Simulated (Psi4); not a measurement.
Property calculation, with input and output: HfClF$_{3}$

- system: HfClF$_{3}$
- method: PBE0/def2-TZVPP, RKS, dispersion D4, core potentials def2 (Psi4 1.11)

The geometry was optimised with PBE0/def2-TZVP.

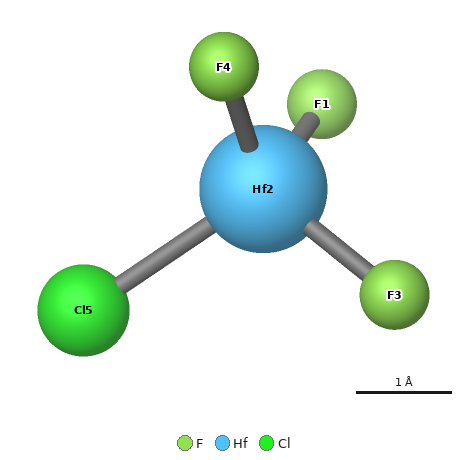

**Figure 1.** The input geometry (ball-and-stick view, seen at an oblique angle; atoms are numbered from 1 in the order of the input). Sticks mark near contacts. Bond lengths as drawn: Cl–Hf 2.34 Å and F–Hf 1.89 Å.

## Input (calc.inp)
```
memory 4400 mb

molecule mol {
  0 1
  F
  Hf 1 1.890697
  F 2 1.890372 1 108.80379
  F 2 1.890301 3 108.69124 1 -118.31266
  Cl 2 2.339326 4 110.19446 3 120.75884
  units angstrom
  symmetry c1
}

set basis def2-TZVPP
set scf_type df
set dft_radial_points 99
set dft_spherical_points 590

E, wfn = energy("pbe0-d4", return_wfn=True)
oeprop(wfn, "DIPOLE", "MULLIKEN_CHARGES", "LOWDIN_CHARGES", "WIBERG_LOWDIN_INDICES", title="PBE0-D4")
```

Command:
```bash
psi4 -n 2 calc.inp calc.out
```

## Log
```
Psi4 1.11 release

   => Loading Basis Set <=

    Name: DEF2-TZVPP
    Role: ORBITAL
    Keyword: BASIS

    !!!  WARNING: ECP capability is in beta. Please check occupations closely.  !!!

   => PBE0-D4(BJ,EEQ)ATM: Empirical Dispersion <=

        a1 =       0.400856
        a2 =       5.029288
       alp =      16.000000
        s6 =       1.000000
        s8 =       1.200655
        s9 =       1.000000
        ga =       3.000000
        gc =       2.000000
        wf =       6.000000

         ---------------------------------------------------------
                                   SCF
                              RKS Reference
                        2 Threads,   4196 MiB Core
         ---------------------------------------------------------

  ==> Geometry <==

    Molecular point group: c1
    Full point group: C1

    Geometry (in Angstrom), charge = 0, multiplicity = 1:

       Center              X                  Y                   Z               Mass
    ------------   -----------------  -----------------  -----------------  -----------------
         F            0.132283098258    -0.078880436273    -1.947594541860    18.998403162730
         HF           0.132283098258    -0.078880436273    -0.056897541860   179.946557000000
         F            0.132283098258    -1.868359390017     0.552422876713    18.998403162730
         F            1.708682792175     0.768307397575     0.551768745854    18.998403162730
         CL          -1.752773202651     1.046419704903     0.751006207944    34.968852682000

  Running in c1 symmetry.

  Rotational constants: A =      0.09393  B =      0.05659  C =      0.05655 [cm^-1]
  Rotational constants: A =   2816.03274  B =   1696.44858  C =   1695.43155 [MHz]
  Nuclear repulsion =  248.515922349028472

  Charge       = 0
  Multiplicity = 1
  Electrons    = 56
  Nalpha       = 28
  Nbeta        = 28

  ==> Algorithm <==

  SCF Algorithm Type is DF.
  DIIS enabled.
  MOM disabled.
  Fractional occupation disabled.
  Guess Type is SAD.
  Energy threshold   = 1.00e-06
  Density threshold  = 1.00e-06
  Integral threshold = 1.00e-12

  ==> Primary Basis <==

  Basis Set: DEF2-TZVPP
    Blend: DEF2-TZVPP
    Number of shells: 63
    Number of basis functions: 191
    Number of Cartesian functions: 227
    Spherical Harmonics?: true
    Max angular momentum: 4

  Core potential: DEF2-TZVPP
    Number of shells: 4
    Number of ECP primitives: 10
    Number of ECP core electrons: 60
    Max angular momentum: 3

  ==> DFT Potential <==

   => LibXC <=

    Version 7.1.2

   => Composite Functional: PBE0-D4BJEEQATM <=

    PBE0-d4bjeeqatm Hyb-GGA Exchange-Correlation Functional

    Deriv               =              1
    GGA                 =           TRUE
    Meta                =          FALSE

    Exchange Hybrid     =           TRUE
    MP2 Hybrid          =          FALSE

   => Exchange Functionals <=

    0.7500   Perdew, Burke & Ernzerhof

   => Exact (HF) Exchange <=

    0.2500               HF

   => Correlation Functionals <=

    1.0000   Perdew, Burke & Ernzerhof

   => LibXC Density Thresholds  <==

    XC_HYB_GGA_XC_PBEH:  1.00E-15

   => Molecular Quadrature <=

    Radial Scheme          =       TREUTLER
    Pruning Scheme         =           NONE
    Nuclear Scheme         =       TREUTLER

    Blocking Scheme        =         OCTREE
    BS radius alpha        =              1
    Pruning alpha          =              1
    Radial Points          =             99
    Spherical Points       =            590
    Total Points           =         280590
    Total Blocks           =           2135
    Max Points             =            256
    Max Functions          =            171
    Weights Tolerance      =       1.00E-15

   => Loading Basis Set <=

    Name: (DEF2-TZVPP AUX)
    Role: JKFIT
    Keyword: DF_BASIS_SCF

  ==> Integral Setup <==

  DFHelper Memory: AOs need 0.158 GiB; user supplied 2.087 GiB.
  SCF_SUBTYPE=INCORE selected. In-core MEM_DF algorithm will be used.
  Using in-core AOs.

  ==> MemDFJK: Density-Fitted J/K Matrices <==

    J tasked:                   Yes
    K tasked:                   Yes
    wK tasked:                   No
    Memory [MiB]:              2137
    Algorithm:                 Core
    Schwarz Cutoff:           1E-12
    Mask sparsity (%):       9.3912
    Fitting Condition:        1E-10

   => Auxiliary Basis Set <=

  Basis Set: (DEF2-TZVPP AUX)
    Blend: DEF2-UNIVERSAL-JKFIT
    Number of shells: 158
    Number of basis functions: 586
    Number of Cartesian functions: 775
    Spherical Harmonics?: true
    Max angular momentum: 6

  Cached 100.0% of DFT collocation blocks in 0.986 [GiB].

  Minimum eigenvalue in the overlap matrix is 1.3452596786E-03.
  Reciprocal condition number of the overlap matrix is 3.0773654851E-04.
    Using symmetric orthogonalization.

  ==> Pre-Iterations <==

  SCF Guess: Superposition of Atomic Densities via on-the-fly atomic UHF (no occupation information).

   -------------------------
    Irrep   Nso     Nmo
   -------------------------
     A        191     191
   -------------------------
    Total     191     191
   -------------------------

  ==> Iterations <==

                           Total Energy        Delta E     RMS |[F,P]|

   @DF-RKS iter SAD:  -806.77522148583034   -8.06775e+02   0.00000e+00
   @DF-RKS iter   1:  -807.54607739236144   -7.70856e-01   4.74867e-03 ADIIS/DIIS
   @DF-RKS iter   2:  -806.55087012871854    9.95207e-01   1.03983e-02 ADIIS/DIIS
   @DF-RKS iter   3:  -807.79846352259142   -1.24759e+00   7.28399e-04 ADIIS/DIIS
   @DF-RKS iter   4:  -807.80507640311941   -6.61288e-03   2.22871e-04 ADIIS/DIIS
   @DF-RKS iter   5:  -807.80563198854793   -5.55585e-04   7.35991e-05 DIIS
   @DF-RKS iter   6:  -807.80569323617362   -6.12476e-05   3.05679e-05 DIIS
   @DF-RKS iter   7:  -807.80570353774328   -1.03016e-05   5.20526e-06 DIIS
   @DF-RKS iter   8:  -807.80570383358850   -2.95845e-07   1.53840e-06 DIIS
   @DF-RKS iter   9:  -807.80570387025955   -3.66711e-08   4.24789e-07 DIIS
  Energy and wave function converged.

  ==> Post-Iterations <==

   Electrons on quadrature grid:
      Ntotal   =   56.0000033382 ; deviation = 3.338e-06

    Orbital Energies [Eh]
    ---------------------

    Doubly Occupied:

       1A   -101.712564     2A    -24.776330     3A    -24.776303
       4A    -24.776249     5A     -9.540203     6A     -7.269822
       7A     -7.268058     8A     -7.268057     9A     -2.570816
      10A     -1.432474    11A     -1.432452    12A     -1.412883
      13A     -1.198782    14A     -1.173703    15A     -1.173624
      16A     -0.844070    17A     -0.495808    18A     -0.495766
      19A     -0.494048    20A     -0.478331    21A     -0.478317
      22A     -0.467409    23A     -0.452427    24A     -0.452419
      25A     -0.451021    26A     -0.405215    27A     -0.368425
      28A     -0.368417

    Virtual:

      29A     -0.039400    30A     -0.039328    31A     -0.028637
      32A     -0.016028    33A      0.001868    34A      0.001905
      35A      0.097902    36A      0.101930    37A      0.101949
      38A      0.142099    39A      0.177018    40A      0.177092
      41A      0.184973    42A      0.198239    43A      0.198296
      44A      0.304343    45A      0.319303    46A      0.319368
      47A      0.359876    48A      0.359933    49A      0.391377
      50A      0.437480    51A      0.437605    52A      0.500985
      53A      0.501906    54A      0.502106    55A      0.540455
      56A      0.604845    57A      0.628952    58A      0.629073
      59A      0.630586    60A      0.675520    61A      0.675732
      62A      0.694861    63A      0.694937    64A      0.719486
      65A      0.738465    66A      0.762810    67A      0.762858
      68A      0.770728    69A      0.787556    70A      0.787682
      71A      0.923654    72A      0.923784    73A      0.952776
      74A      0.952949    75A      0.959149    76A      1.070622
      77A      1.139429    78A      1.139719    79A      1.181478
      80A      1.211269    81A      1.211727    82A      1.251833
      83A      1.282296    84A      1.282465    85A      1.312698
      86A      1.399326    87A      1.399690    88A      1.413186
      89A      1.478188    90A      1.534161    91A      1.542719
      92A      1.553625    93A      1.553679    94A      1.601520
      95A      1.601617    96A      1.776010    97A      1.776058
      98A      1.874842    99A      1.874971   100A      1.902593
     101A      2.032586   102A      2.042786   103A      2.080430
     104A      2.089460   105A      2.089859   106A      2.104536
     107A      2.116676   108A      2.140105   109A      2.140496
     110A      2.208526   111A      2.208881   112A      2.251901
     113A      2.251930   114A      2.357142   115A      2.465957
     116A      2.466576   117A      2.503005   118A      2.510323
     119A      2.510555   120A      2.556366   121A      2.556604
     122A      2.644801   123A      2.685651   124A      2.685802
     125A      2.695599   126A      2.981428   127A      3.351898
     128A      3.354119   129A      3.354394   130A      3.387145
     131A      3.389247   132A      3.389617   133A      3.704678
     134A      3.704791   135A      3.812413   136A      4.114883
     137A      4.115263   138A      4.220712   139A      6.858822
     140A      6.858849   141A      6.862081   142A      6.862101
     143A      6.862201   144A      6.865609   145A      6.868511
     146A      6.868547   147A      6.874514   148A      6.875950
     149A      6.875979   150A      6.878429   151A      6.894043
     152A      6.900584   153A      6.900632   154A      6.915242
     155A      6.915274   156A      6.925465   157A      6.925492
     158A      6.930406   159A      6.961825   160A      8.074801
     161A      8.074832   162A      8.190753   163A      8.190789
     164A      8.211475   165A      8.314382   166A      8.336705
     167A      8.336892   168A      8.349808   169A      8.381917
     170A      8.382252   171A      8.568501   172A      8.568823
     173A      8.588349   174A      8.675715   175A      8.675880
     176A      8.687067   177A      8.687211   178A      8.729400
     179A      8.733590   180A     10.795193   181A     10.795249
     182A     11.078064   183A     25.014791   184A     41.579883
     185A     41.587763   186A     42.052808   187A     56.918176
     188A     56.918269   189A     57.089653   190A     79.740082
     191A    742.805668

    Final Occupation by Irrep:
              A
    DOCC [    28 ]
    NA   [    28 ]
    NB   [    28 ]

  @DF-RKS Final Energy:  -807.80570387025955

   => Energetics <=

    Nuclear Repulsion Energy =            248.5159223490284717
    One-Electron Energy =               -1629.4906396909373143
    Two-Electron Energy =                 622.6550872782631814
    DFT Exchange-Correlation Energy =     -49.4830064144328645
    Empirical Dispersion Energy =          -0.0030673921808790
    VV10 Nonlocal Energy =                  0.0000000000000000
    Total Energy =                       -807.8057038702595491

Computation Completed

Properties will be evaluated at   0.000000,   0.000000,   0.000000 [a0]

Properties computed using the SCF density matrix

 Multipole Moments:

 ------------------------------------------------------------------------------------
     Multipole            Electronic (a.u.)      Nuclear  (a.u.)        Total (a.u.)
 ------------------------------------------------------------------------------------

 L = 1.  Multiply by 2.5417464519 to convert [e a0] to [Debye]
 Dipole X            :         19.7486377          -19.7485949            0.0000428
 Dipole Y            :        -11.7761952           11.7771094            0.0009142
 Dipole Z            :         -8.4935212            8.4918788           -0.0016424
 Magnitude           :                                                    0.0018801

 ------------------------------------------------------------------------------------

	total time  =         16 seconds =       0.27 minutes

Properties will be evaluated at   0.000000,   0.000000,   0.000000 [a0]

Properties computed using the PBE0-D4 density matrix

 Multipole Moments:

 ------------------------------------------------------------------------------------
     Multipole            Electronic (a.u.)      Nuclear  (a.u.)        Total (a.u.)
 ------------------------------------------------------------------------------------

 L = 1.  Multiply by 2.5417464519 to convert [e a0] to [Debye]
 Dipole X            :         19.7486377          -19.7485949            0.0000428
 Dipole Y            :        -11.7761952           11.7771094            0.0009142
 Dipole Z            :         -8.4935212            8.4918788           -0.0016424
 Magnitude           :                                                    0.0018801

 ------------------------------------------------------------------------------------
  Mulliken Charges: (a.u.)
   Center  Symbol    Alpha    Beta     Spin     Total
       1     F     4.66173  4.66173  0.00000 -0.32346
       2    HF     5.38687  5.38687  0.00000  1.22627
       3     F     4.66161  4.66161  0.00000 -0.32322
       4     F     4.66160  4.66160  0.00000 -0.32320
       5    CL     8.62820  8.62820  0.00000 -0.25639

   Total alpha = 28.00000, Total beta = 28.00000, Total charge =  0.00000

  Lowdin Charges: (a.u.)
   Center  Symbol    Alpha    Beta     Spin     Total
       1     F     4.47878  4.47878  0.00000  0.04245
       2    HF     6.22846  6.22846  0.00000 -0.45692
       3     F     4.47857  4.47857  0.00000  0.04287
       4     F     4.47855  4.47855  0.00000  0.04291
       5    CL     8.33565  8.33565  0.00000  0.32870

  Total alpha = 28.00000, Total beta = 28.00000, Total charge =  0.00000

  Wiberg Bond Indices using Orthogonal Lowdin Orbitals:

  Irrep: 1 Size: 5 x 5

                 1                   2                   3                   4                   5

    1     0.00000000000000     1.91170131036158     0.01764699017098     0.01765413971080     0.02126670770937
    2     1.91170131036158     0.00000000000000     1.91243310108811     1.91255135250791     2.16339548855985
    3     0.01764699017098     1.91243310108811     0.00000000000000     0.01769240295851     0.02131218654238
    4     0.01765413971080     1.91255135250791     0.01769240295851     0.00000000000000     0.02128552100928
    5     0.02126670770937     2.16339548855985     0.02131218654238     0.02128552100928     0.00000000000000

  Atomic Valences:

 #  #
 Irrep: 1
      1:    1.968269147952723
      2:    7.900081252517449
      3:    1.969084680759979
      4:    1.969183416186514
      5:    2.227259903820887

    Psi4 run time: 0:00:16.67
```

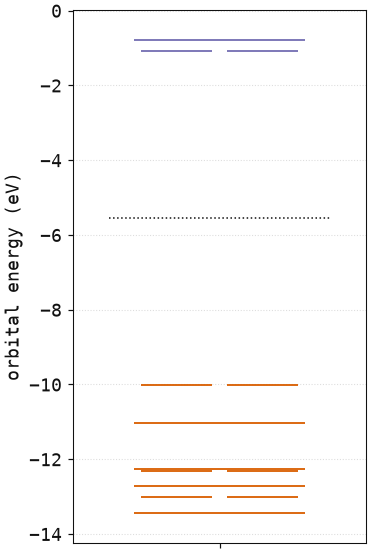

**Figure 2.** Orbital energies near the frontier; the dotted line parts filled from empty levels, and levels within 0.02 eV of each other stand side by side. Highest filled −10.03 eV, lowest empty −1.07 eV, 8.96 eV apart.

## Key numbers

| quantity | value |
| --- | --- |
| outcome | converged |
| total energy | −807.805704 hartree |
| dispersion energy | −0.003067 hartree |
| basis functions | 191 |
| HOMO | −10.03 eV |
| LUMO | −1.07 eV |
| dipole moment | 0.00 D |
| hardware | 2 threads of AMD EPYC (Zen 3), 128 GiB of memory available, shared host |
| wall time | 19 s (CPU time 51 s) |
| peak memory | 1.4 GiB |
